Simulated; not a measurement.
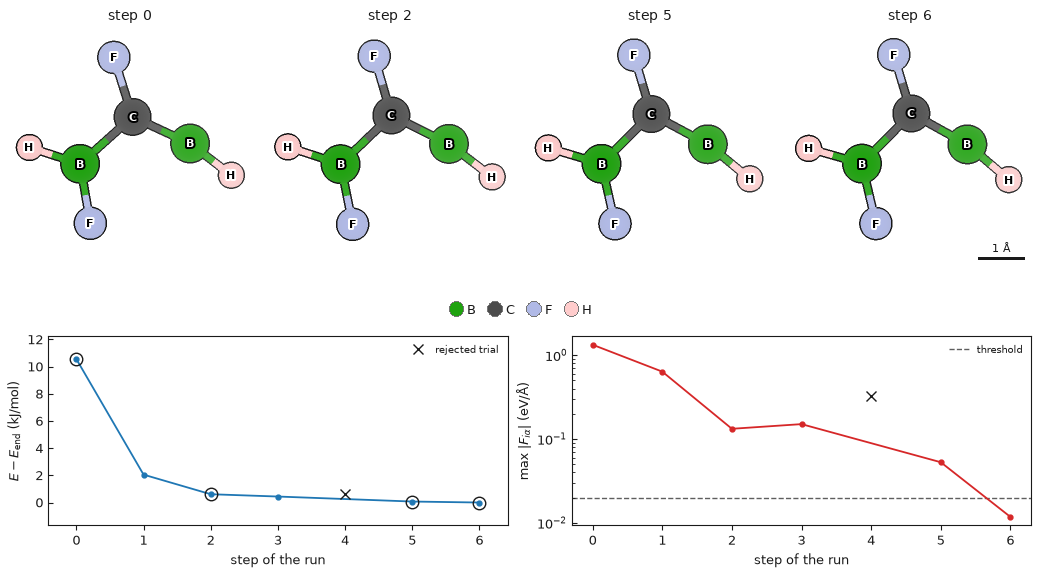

Frames of a relaxation of CH2B2F2, marked on the history of the run. Style: ball-and-stick. Shown face on.

The run was meant to prepare an end point of a later path (hydrogen shift) calculation, from a guessed geometry; whether the relaxed structure still is that end point isn't judged here.

Method: RKS PBE-D4/def2-SVP. Set-up: no spin polarisation; force threshold 0.02 eV/Å; at most 50 steps.

What happens along the run?

Answer. The atom that moves furthest after the best rigid fit is an F atom (0.12 Å). By element the largest moves are F 0.12 Å, H 0.11 Å, C 0.08 Å, B 0.06 Å. Some distances before and after: B–H 1.144 → 1.194 Å, B–H 1.171 → 1.221 Å, B–F 1.323 → 1.348 Å, C–F 1.365 → 1.345 Å. Bond angles that change, for instance: B–C–B 113.7° → 106.0°, F–C–B 114.2° → 118.6°, B–C–F 132.1° → 135.4°. The energy falls by 10.6 kJ/mol in 5 accepted moves (6 points after the start). Largest force component: 1.3 eV/Å at the start, 0.012 eV/Å at the end. The line search rejected the trial step at point 4 of the run, counted from 0. Cost: 16 s on 1 thread of Intel(R) Xeon(R) Platinum 8259CL CPU @ 2.50GHz (Skylake/Cascade Lake), with other jobs on the host, peak memory 0.17 GiB. From step 0 to 2: an F atom moves most (0.05 Å), energy −9.94 kJ/mol. From step 2 to 5: an H atom moves most (0.07 Å), energy −0.54 kJ/mol. From step 5 to 6: an H atom moves most (0.03 Å), energy −0.07 kJ/mol.
